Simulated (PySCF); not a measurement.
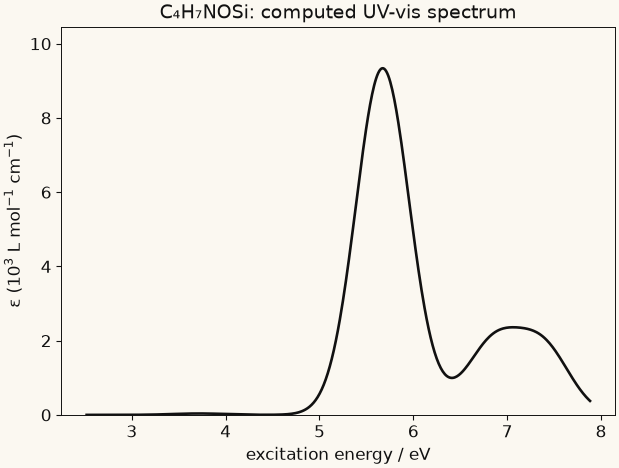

Computed absorption of C₄H₇NOSi, SMILES C#C/C=N\[SiH2]OC. Vertical TDDFT excitations, CAM-B3LYP/def2-SVPD in PySCF 2.14.0, at a GFN2-xTB geometry (no frequency check), gas phase. The lowest 8 singlet states are shown; each is broadened by a Gaussian of 1/e half-width 0.40 eV.

Question: Where is the lowest singlet, and is it bright?

Answer: S1 lies at 3.72 eV (333 nm) with f = 0.001, mainly HOMO → LUMO (94 %); it is dark or nearly so.

Question: Does any vertical transition fall in the visible?

Answer: No singlet lies below 3.1 eV (beyond 400 nm), so at this level no vertical transition falls in the visible.

Question: List the transitions behind the spectrum.

Answer:
| state | E (eV) | λ (nm) | f | main character |
| --- | --- | --- | --- | --- |
| S1 | 3.72 | 333 | 0.001 | HOMO → LUMO (94 %) |
| S2 | 5.13 | 242 | 0.000 | HOMO−3 → LUMO (82 %) |
| S3 | 5.67 | 219 | 0.230 | HOMO−1 → LUMO (60 %) |
| S4 | 6.18 | 201 | 0.004 | HOMO−2 → LUMO (65 %) |
| S5 | 6.74 | 184 | 0.001 | HOMO−1 → LUMO+3 (20 %) |
| S6 | 6.84 | 181 | 0.038 | HOMO−4 → LUMO (49 %) |
| S7 | 6.90 | 180 | 0.007 | HOMO → LUMO+1 (50 %) |
| S8 | 7.38 | 168 | 0.044 | HOMO → LUMO+2 (60 %) |

Known limits of this run: the tight-binding geometry is rougher than a DFT one and adds to the error; one conformer of a flexible molecule; core orbitals are frozen in the response.

Run time: the TDDFT CAM-B3LYP/def2-SVPD run behind this (14 atoms in its input) took 46 s of wall time on one thread of Arm Neoverse V1, with a peak memory of 0.92 GiB. The host was shared, so the time is rough.
